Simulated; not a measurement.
**FH₆NSi₃ (SMILES [H]/[Si-]=[N+](/[SiH3])[SiH2]F): density, localisation and related maps**

```json
{"atom": "F", "x (Å)": "0.9544", "y (Å)": "0.9276", "z (Å)": "-2.3709"}
{"atom": "N", "x (Å)": "0.8177", "y (Å)": "1.6320", "z (Å)": "0.2347"}
{"atom": "Si", "x (Å)": "0.5400", "y (Å)": "2.1836", "z (Å)": "-1.4058"}
{"atom": "Si", "x (Å)": "0.4417", "y (Å)": "2.8162", "z (Å)": "1.4635"}
{"atom": "Si", "x (Å)": "1.4271", "y (Å)": "0.0125", "z (Å)": "0.6151"}
{"atom": "H", "x (Å)": "1.4285", "y (Å)": "3.3156", "z (Å)": "-1.7624"}
{"atom": "H", "x (Å)": "-0.8939", "y (Å)": "2.4666", "z (Å)": "-1.6545"}
{"atom": "H", "x (Å)": "2.7706", "y (Å)": "-0.1922", "z (Å)": "0.0079"}
{"atom": "H", "x (Å)": "0.0079", "y (Å)": "3.8695", "z (Å)": "0.4076"}
{"atom": "H", "x (Å)": "1.5190", "y (Å)": "-0.0537", "z (Å)": "2.1010"}
{"atom": "H", "x (Å)": "0.4878", "y (Å)": "-1.0267", "z (Å)": "0.1118"}
```

Geometry: PBE0-D3(BJ)/pcseg-1.

These are results of isolated molecule in a Gaussian basis; Kohn-Sham density functional theory, functional PBE0, not measurements.

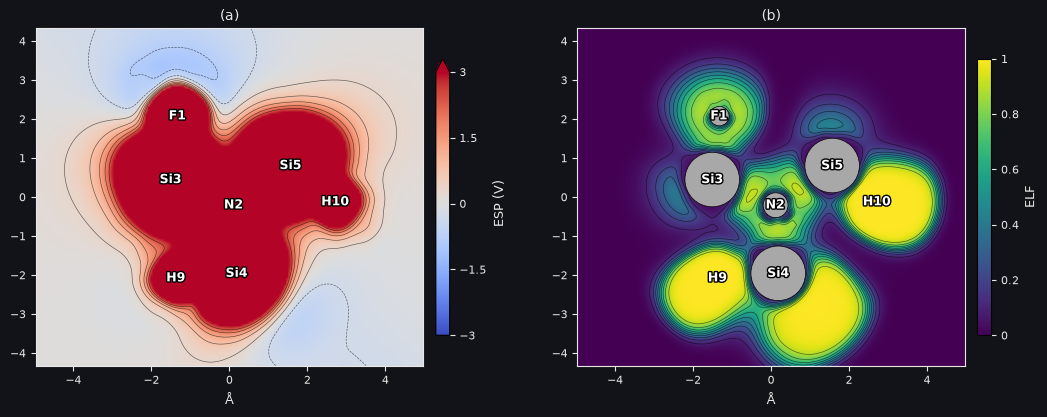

Figure 1. (a) electrostatic potential; (b) electron localisation function on the plane of atoms Si4, N2 and Si5. Grey discs cover the atomic cores in the ELF map.

Describe what can be read from this map.

Answer.
- The plane passes through F, N, Si and H nuclei.
- Si–F (1.64 Å): the ELF peaks at about 0.85 in the valence shell of F, 0.6 Å from its nucleus, and is about 0.55 at the midpoint.
- Si–N (1.75 Å): the ELF peaks at about 0.90 between the atoms; a shared but strongly polarised pair.
- Si–H (1.49 Å): the ELF climbs to about 1 towards the hydrogen, as it does in any bond to H.
- The ELF also peaks beside Si4 and F1, away from the bonds: lone-pair regions.
- In this plane, outside the dense part of the molecule, the potential is most negative (−1.0 V) near F1.

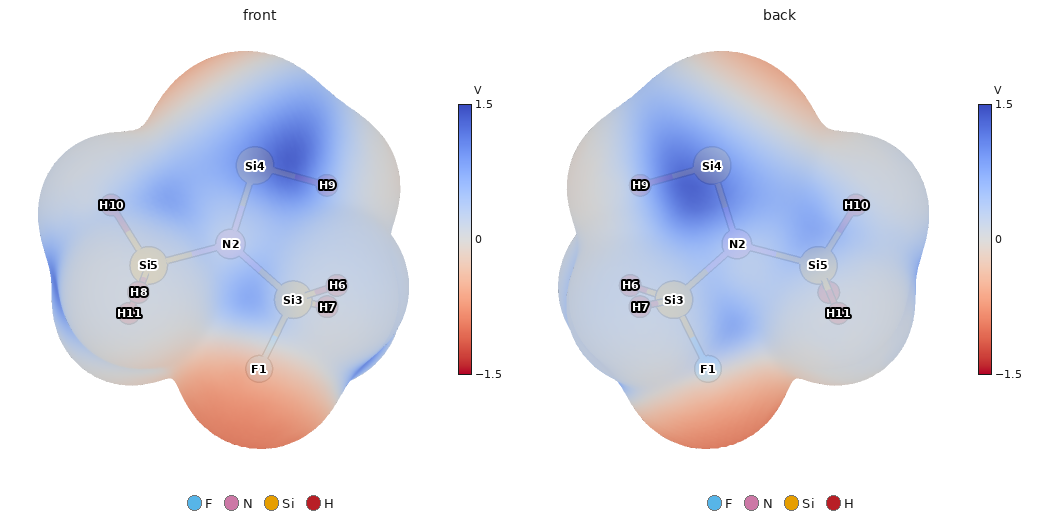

Figure 2. The electrostatic potential painted on the density surface at 0.001 e/bohr³, seen from the front and from behind; the colour scale runs from red (negative) to blue (positive).

Where is the surface potential most negative and most positive?

Answer. The most negative region (about −0.9 V, or −21 kcal/mol for a unit charge) lies over F1, the most positive (about +1.3 V, or +30 kcal/mol for a unit charge) over Si4.

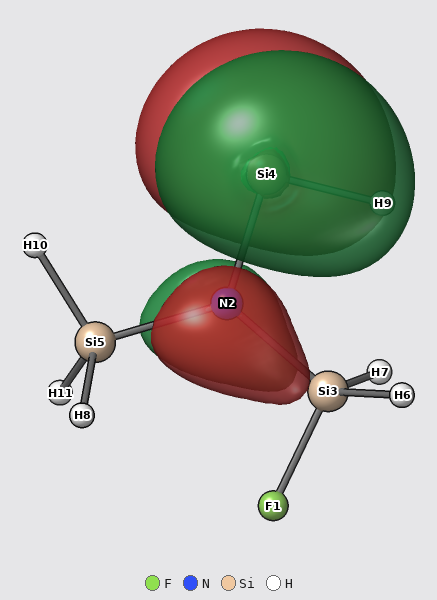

Figure 3. One frontier orbital at ±0.08 Å⁻³ᐟ² (green and red are the two phases), seen across its widest extent.

Which orbital is it: HOMO or LUMO?

Answer. The LUMO, at −2.39 eV. It lies mainly on Si4 (about 80 %) and N2 (about 10 %).

Cost: the run behind this (11 atoms in its input) needed 6.9 s of wall time on 2 threads of Intel Xeon Gold 6455B (Sapphire Rapids). Launch command: `dft run input.yaml --threads 2 --pin off --max-ram 4350MiB --events-out events.jsonl --progress --plain --runs-dir runs`. The host was shared, and the program was a development build.
